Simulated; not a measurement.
# Simulated STM of 1T-HgClI, 2 layers, AB, part 2 of 3

Wanted: filled- and empty-state images of 1T-HgClI, 2 layers, AB.

Plane-wave DFT, PBE-D4, built-in PAW (the session's first sound run).

So far. Step 2 (Relaxing the slab): The lattice constant a goes from 3.451 to 4.140 Å.

## (3) Band densities for the images

This step: plane-wave DFT, PBE-D4, built-in PAW; Tersoff-Hamann images.

In the Tersoff-Hamann model the current follows the density of the states between the Fermi level and the bias, at the tip's place. That density is a faint tail, so the mesh is dense, empty bands are added and converged tightly, and narrow windows give the spectrum.

The cell differs from the one that the last finished run ended in (c 49.011 → 26.482 Å).

input.yaml reads:

```yaml
crystal:
  lattice:
    - [4.139503874, 0.0, 0.0]
    - [-2.069751937, 3.5849155139, 0.0]
    - [0.0, 0.0, 26.4823805583]
  atoms:
    - { symbol: I, position: [0.6666666667, 0.3333333333, 0.3209681237] }
    - { symbol: Hg, position: [0.0, 0.0, 0.388930978] }
    - { symbol: Cl, position: [0.3333333333, 0.6666666667, 0.4412024929] }
    - { symbol: I, position: [0.0, 0.0, 0.5587041317] }
    - { symbol: Hg, position: [0.3333333333, 0.6666666667, 0.6263956304] }
    - { symbol: Cl, position: [0.6666666667, 0.3333333333, 0.6790318763] }
kpoints:
  mp_grid: { grid: [24, 24, 1] }
hamiltonian:
  xc: pbe
  dispersion: d4
scf:
  occupations: { method: fermi_dirac, width: 0.05 }
  convergence: { dr2_threshold: 1.0e-09 }
  n_extra_bands: 13
efield:
  axis: 3
  dipole_correction: true
  ramp_position: 0.97
  ramp_width: 0.06
output:
  band_densities:
    - { e_range: [-1.0, 0] }
    - { e_range: [-1.5, 0] }
    - { e_range: [-2.5, 0] }
    - { e_range: [0, 1.0] }
    - { e_range: [0, 1.5] }
    - { e_range: [0, 2.5] }
    - { e_range: [-3.0, -2.8] }
    - { e_range: [-2.8, -2.6] }
    - { e_range: [-2.6, -2.4] }
    - { e_range: [-2.4, -2.2] }
    - { e_range: [-2.2, -2.0] }
    - { e_range: [-2.0, -1.8] }
    - { e_range: [-1.8, -1.6] }
    - { e_range: [-1.6, -1.4] }
    - { e_range: [-1.4, -1.2] }
    - { e_range: [-1.2, -1.0] }
    - { e_range: [-1.0, -0.8] }
    - { e_range: [-0.8, -0.6] }
    - { e_range: [-0.6, -0.4] }
    - { e_range: [-0.4, -0.2] }
    - { e_range: [-0.2, 0.0] }
    - { e_range: [0.0, 0.2] }
    - { e_range: [0.2, 0.4] }
    - { e_range: [0.4, 0.6] }
    - { e_range: [0.6, 0.8] }
    - { e_range: [0.8, 1.0] }
    - { e_range: [1.0, 1.2] }
    - { e_range: [1.2, 1.4] }
    - { e_range: [1.4, 1.6] }
    - { e_range: [1.6, 1.8] }
    - { e_range: [1.8, 2.0] }
    - { e_range: [2.0, 2.2] }
    - { e_range: [2.2, 2.4] }
    - { e_range: [2.4, 2.6] }
    - { e_range: [2.6, 2.8] }
    - { e_range: [2.8, 3.0] }
  band_residual_tolerance: 0.0001
  dos: { projected: true, e_range: [-5, 4] }
  write_potential: true
  write_density: true
  volumetric_format: npy
```

Command:

```
$ dft run input.yaml --threads 2 --pin off --max-ram 3072MiB --backend cpu --events-out ev --progress --plain --runs-dir out
```

Numbers of over 12 decimals in the logs are rounded to 6 here.

What it wrote:

```text
[...]
Crystal: 6 atoms, lattice volume = 392.992 Å³
Basis set: ecut = 420 eV, 7577 PW (Γ)
Bands: 57, of which v1, the nominal top of the filled ones, is band 44 counted from 1 (43 counted from 0)
Symmetry: 6 space group operations
[...]
k-points: 61 of 576 (time reversal used)
[...]
SCF iter   1: F=—  HF=-44815.512530 eV  |F-HF|=—  |Δ(HF+E_count)|=         —  Δρ=1.54e-3  dr2=5.49e-2  ethr=1.77e-3  p=-0.141 e·Å  D=-6.51e-2 V/Å  ΔV_dip=1.72 eV  dr2_dipole=9.46e-3  V_vac-E_F(+/−)=6.66/4.94 eV  ⟨swp⟩=11.8  Hψ=18411  notcnv=0  defer=131
efield: sawtooth ramp at fractional position 0.9700 (set: `efield.ramp_position`, or a place that a band, a saddle search or an elastic batch's reference lends), width 0.0600; the density the first Hamiltonian is built on has a dipole p = -0.141 e·Å; the dipole correction subtracts the counter field D = -6.51e-2 V/Å, which shifts the + side's vacuum level by +1.72 eV against the − side's; the planar-averaged density in the ramp window peaks in size at 1.7e-5 e/Å³
[...]
SCF iter   2: F=—  HF=-44815.508048 eV  |F-HF|=—  |Δ(HF+E_count)|=   4.48e-3  Δρ=9.41e-4  dr2=1.97e-2  ethr=6.24e-5  p=-0.095 e·Å  D=-4.36e-2 V/Å  ΔV_dip=1.16 eV  dr2_dipole=8.46e-3  V_vac-E_F(+/−)=6.20/5.05 eV  ⟨swp⟩=3.2  Hψ=6255  notcnv=0  defer=407
[...]
SCF iter  10: F=-44815.504060 eV  HF=-44815.504060 eV  |F-HF|=2.33e-10  |Δ(HF+E_count)|=   6.66e-9  Δρ=2.61e-7  dr2=3.51e-10  ethr=1.14e-12  p=-0.123 e·Å  D=-5.68e-2 V/Å  ΔV_dip=1.50 eV  dr2_dipole=1.39e-13  V_vac-E_F(+/−)=6.33/4.82 eV  ⟨swp⟩=17.7  Hψ=16390  notcnv=0
SCF 1 converged in 10 iterations: F = -44815.504060 eV  dr2 = 3.51e-10
[...]
SCF converged after 10 iterations
Free energy (F): -44815.504060 eV
[...]
Internal energy: -44815.504048 eV  (E = F + TS)
E sigma→0 (E₀):  -44815.504054 eV
Entropy (-TS):   -0.000012 eV (-0.002 meV/atom)
Fermi energy:    0.321009 eV
Dipole field:    D = -0.056817 V/Å  (p = -0.123396 e·Å, saw-weighted, corrected)
Work function:   Φ+ = 6.3266 eV   Φ− = 4.8220 eV
Levels:          The Fermi level and band energies are counted from a zero that moves with the ramp; work functions are not
[...]
--- Band table (eV; the first three rows and the last of 61) ---
  k-point 0: bands = [... 40 lower, -0.8033, -0.8033, -0.1171, -0.1171, 0.7361, 1.7165, 3.8731, 4.6067, ... 9 higher]
  k-point 1: bands = [... 40 lower, -0.8781, -0.8146, -0.1897, -0.1280, 0.7908, 1.7454, 3.9445, 4.6762, ... 9 higher]
  k-point 2: bands = [... 40 lower, -1.0763, -0.8465, -0.3770, -0.1590, 0.9232, 1.8195, 4.1353, 4.8316, ... 9 higher]
  k-point 60: bands = [... 40 lower, -1.9681, -1.5121, -1.2278, -0.7693, 1.2897, 2.0295, 5.2491, 5.7015, ... 9 higher]
--- Band densities, each state counted as filled ---
  window                                       electrons  max residual (eV)  cut levels
  e_range: [-1, 0]                              1.350694             2.3e-6           0
  e_range: [-1.5, 0]                            4.458333             3.8e-6           0
  e_range: [-2.5, 0]                           10.687500             3.8e-6           0
  e_range: [0, 1]                               1.750000             4.5e-5           0
  e_range: [0, 1.5]                             2.534722             4.5e-5           0
  e_range: [0, 2.5]                             4.000000             4.5e-5           0
  e_range: [-3, -2.8]                           1.201389             1.4e-6           0
  e_range: [-2.8, -2.6]                         1.333333             2.4e-6           0
  e_range: [-2.6, -2.4]                         1.239583             1.1e-6           0
  e_range: [-2.4, -2.2]                         1.131944             2.1e-6           0
  e_range: [-2.2, -2]                           1.736111             3.2e-6           0
  e_range: [-2, -1.8]                           1.375000             3.2e-6           0
  e_range: [-1.8, -1.6]                         0.729167             3.0e-6           0
  e_range: [-1.6, -1.4]                         0.913194             3.0e-6           0
  e_range: [-1.4, -1.2]                         1.437500             3.3e-6           0
  e_range: [-1.2, -1]                           1.295139             3.8e-6           0
  e_range: [-1, -0.8]                           0.697917             2.1e-6           0
  e_range: [-0.8, -0.6]                         0.416667             2.0e-6           0
  e_range: [-0.6, -0.4]                         0.236111             2.3e-6           0
  e_range: [-0.4, -0.2]                         0.000000                  -           0
  e_range: [-0.2, 0]                            0.000000                  -           0
  e_range: [0, 0.2]                             0.000000                  -           0
  e_range: [0.2, 0.4]                           0.000000                  -           0
  e_range: [0.4, 0.6]                           0.243056             4.5e-5           0
  e_range: [0.6, 0.8]                           0.479167             2.8e-5           0
  e_range: [0.8, 1]                             1.027778             2.5e-5           0
  e_range: [1, 1.2]                             0.250000             2.2e-5           0
  e_range: [1.2, 1.4]                           0.243056             1.4e-5           0
  e_range: [1.4, 1.6]                           0.604167             1.8e-5           0
  e_range: [1.6, 1.8]                           1.152778             1.9e-5           0
  e_range: [1.8, 2]                             0.000000                  -           0
  e_range: [2, 2.2]                             0.000000                  -           0
  e_range: [2.2, 2.4]                           0.000000                  -           0
  e_range: [2.4, 2.6]                           0.000000                  -           0
  e_range: [2.6, 2.8]                           0.000000                  -           0
  e_range: [2.8, 3]                             0.000000                  -           0
```

The job ended after 47 s (2 threads of Intel Xeon Platinum 8559C (Emerald Rapids), shared host; peak memory 1.6 GiB; 92 s of CPU time).

The column dr2 measures how far the density is from self-consistency, as an energy; F and HF (Harris–Foulkes) agree once it is small.

Numbers from this step:

- dipole along the normal: -0.1234 e·Å
- decay constant at -1 V: 1.464 Å⁻¹
- decay constant at -1.5 V: 1.553 Å⁻¹
- decay constant at -2.5 V: 1.561 Å⁻¹
- decay constant at +1 V: 1.224 Å⁻¹
- decay constant at +1.5 V: 1.201 Å⁻¹
- decay constant at +2.5 V: 1.179 Å⁻¹
- step between the vacuum levels: 1.505 eV

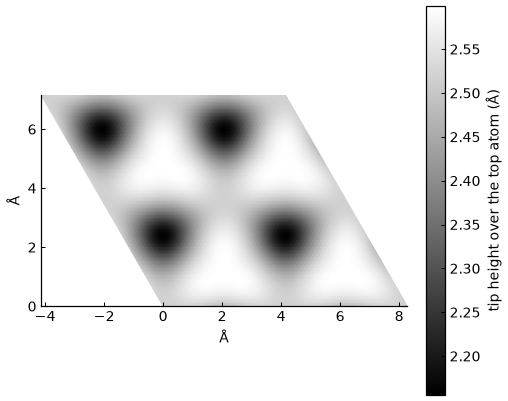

Tip height over the top atom over a1 and a2. Constant current at the density 4.303e-05 e/Å^3, sample bias +1.5 V. The cell is repeated, with its origin at the lower left corner.

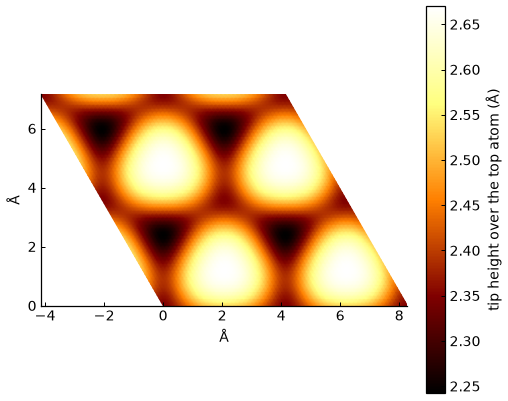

Tip height over the top atom over a1 and a2. Constant current at the density 1.268e-04 e/Å^3, sample bias +2.5 V. The cell is repeated, with its origin at the lower left corner.

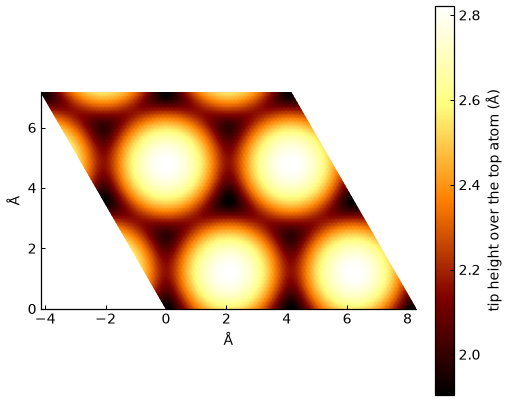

Tip height over the top atom over a1 and a2. Constant current at the density 1.060e-04 e/Å^3, sample bias -1.5 V. The cell is repeated, with its origin at the lower left corner.

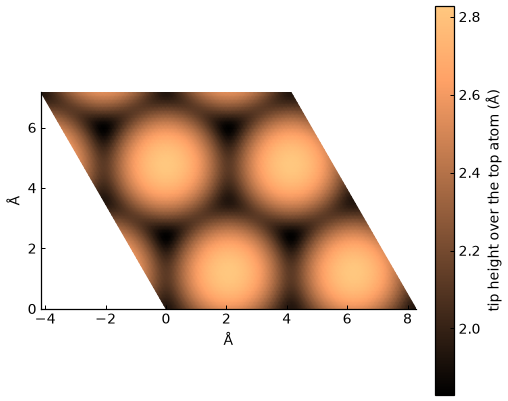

Tip height over the top atom over a1 and a2. Constant current at the density 3.190e-04 e/Å^3, sample bias -2.5 V. The cell is repeated, with its origin at the lower left corner.

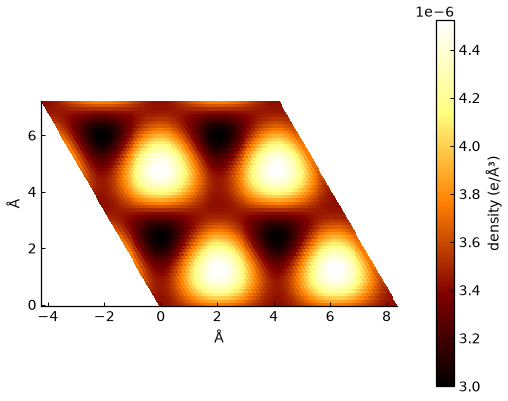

Density over a1 and a2. Constant height 4 Å over the top atom, sample bias +2.5 V. The cell is repeated, with its origin at the lower left corner.

Local density of states 4 A over the top atom against energy, zero at the Fermi level of the run, which the smearing sets inside the gap; values in e/(Å³ eV):

| energy (eV) | mean over the cell | over Cl (atom 6) | over Hg (atom 5) |
| --- | --- | --- | --- |
| -2.90 | 6.5e-7 | 1.0e-6 | 5.1e-7 |
| -2.50 | 2.0e-6 | 4.5e-6 | 6.2e-7 |
| -2.10 | 1.6e-6 | 3.0e-6 | 8.2e-7 |
| -1.50 | 7.9e-7 | 2.0e-6 | 2.7e-7 |
| -1.10 | 1.6e-6 | 3.6e-6 | 8.7e-7 |
| -0.70 | 1.5e-7 | 1.6e-7 | 1.2e-7 |
| -0.30 | 0 | 0 | 0 |
| -0.10 | 0 | 0 | 0 |
| 0.30 | 0 | 0 | 0 |
| 0.70 | 3.1e-7 | 3.7e-7 | 2.7e-7 |
| 1.10 | 1.9e-8 | 2.7e-8 | 1.6e-8 |
| 1.50 | 7.4e-6 | 8.4e-6 | 6.2e-6 |
| 2.10 | 0 | 0 | 0 |
| 2.50 | 0 | 0 | 0 |
| 2.90 | 0 | 0 | 0 |

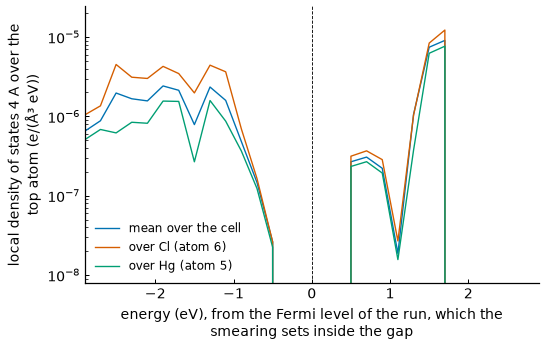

Local density of states 4 A over the top atom, plotted against energy.

States from -2.5 to 0 eV. Planar mean of the window's density against height over the top atom:

| height over the top atom (Å) | planar mean of the window's density (e/Å³) |
| --- | --- |
| 1.50 | 0.00719 |
| 1.75 | 0.00331 |
| 2.00 | 0.00152 |
| 2.25 | 7.0e-4 |
| 2.50 | 3.2e-4 |
| 2.75 | 1.5e-4 |
| 3.00 | 6.7e-5 |
| 3.25 | 3.0e-5 |
| 3.50 | 1.4e-5 |
| 3.75 | 6.4e-6 |
| 4.00 | 2.9e-6 |
| 4.25 | 1.3e-6 |
| 4.50 | 6.1e-7 |
| 4.75 | 2.8e-7 |
| 5.00 | 1.3e-7 |
| 5.25 | 6.0e-8 |
| 5.50 | 2.8e-8 |
| 5.75 | 1.3e-8 |
| 6.00 | 6.0e-9 |
| 6.25 | 2.8e-9 |
| 6.50 | 1.3e-9 |
| 6.75 | 6.1e-10 |

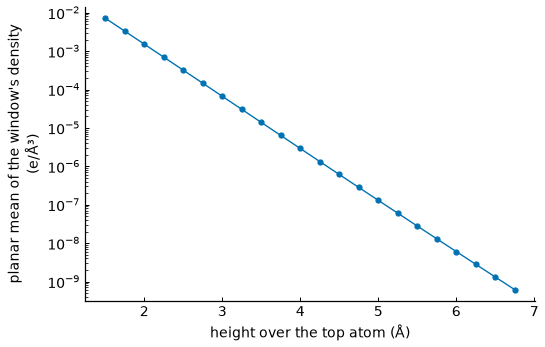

Planar mean of the window's density, plotted against height over the top atom.

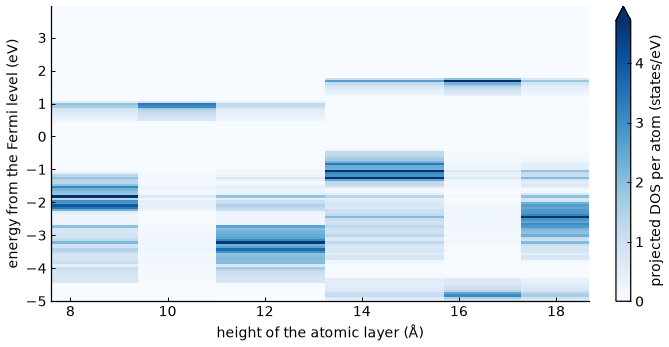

Projected DOS per atom over height of the atomic layer and energy from the Fermi level. Layers: I Hg Cl I Hg Cl from below.

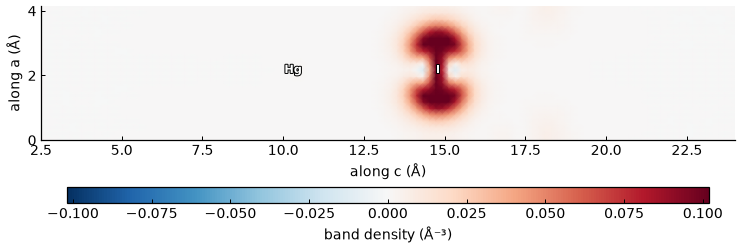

Band density in the ca plane at fractional y = 0.000, with atoms of Hg and I within 0.2 Å of it. The map starts off the cell's origin, so that atoms lie inside it. The far vacuum is left out of the map.

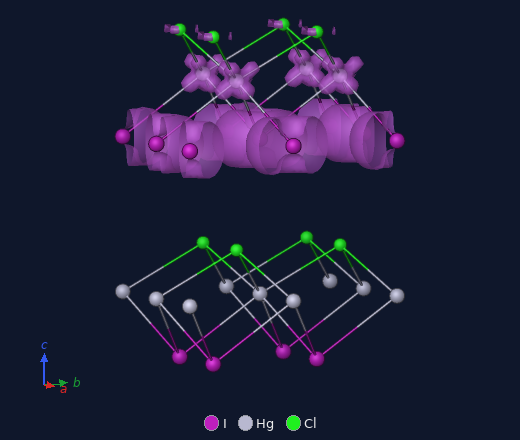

Surface of band density = 0.052 Å⁻³, which holds about 50 % of the integral of its size. 2×2×1 cells are drawn. Bonds to atoms that aren't drawn are left out.

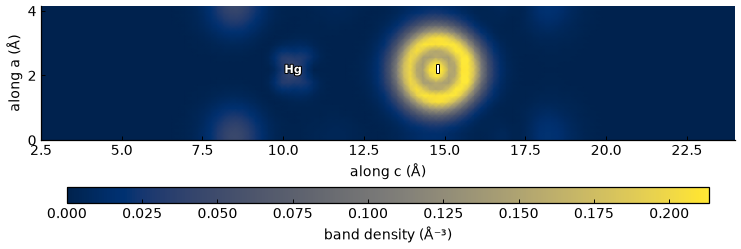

Band density in the ca plane at fractional y = 0.000, with atoms of Hg and I within 0.2 Å of it. The map starts off the cell's origin, so that atoms lie inside it. The far vacuum is left out of the map.

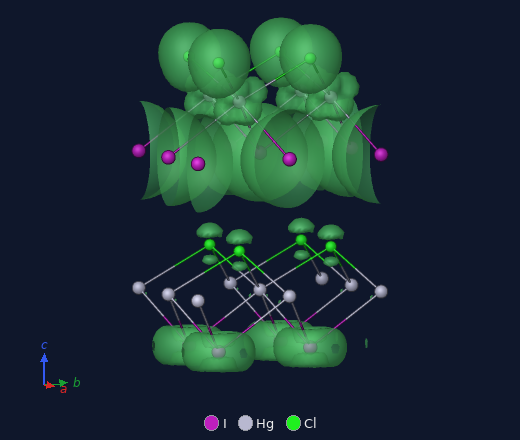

Surface of band density = 0.044 Å⁻³, which holds about 70 % of the integral of its size. 2×2×1 cells are drawn. Bonds to atoms that aren't drawn are left out.

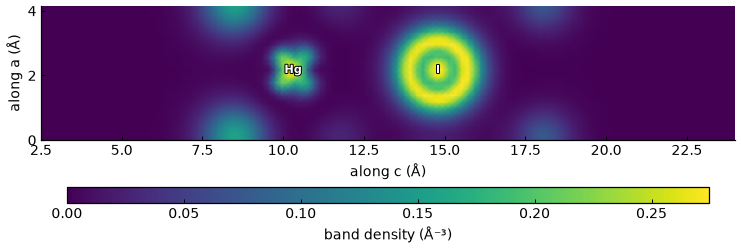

Band density in the ca plane at fractional y = 0.000, with atoms of Hg and I within 0.2 Å of it. The map starts off the cell's origin, so that atoms lie inside it. The far vacuum is left out of the map.

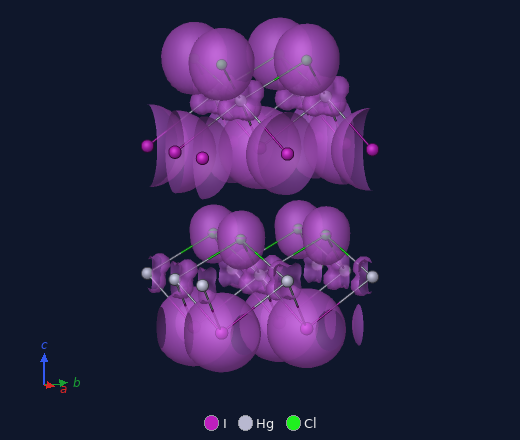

Surface of band density = 0.09 Å⁻³, which holds about 70 % of the integral of its size. 2×2×1 cells are drawn. Bonds to atoms that aren't drawn are left out.

Over the biases and setpoints the corrugation runs from 0.13 to 1.0 Å.

(Continued in part 3 of 3.)

[Logs are printed without paths, hosts, clocks, repeated set-up lines and the standing remarks that a program may print on its own settings, such as how far it seeks lower states.]

[Hosts, paths, dates, database ids (printed as entryN), source tags and the programs' standing remarks are cut or masked in the printed files.]
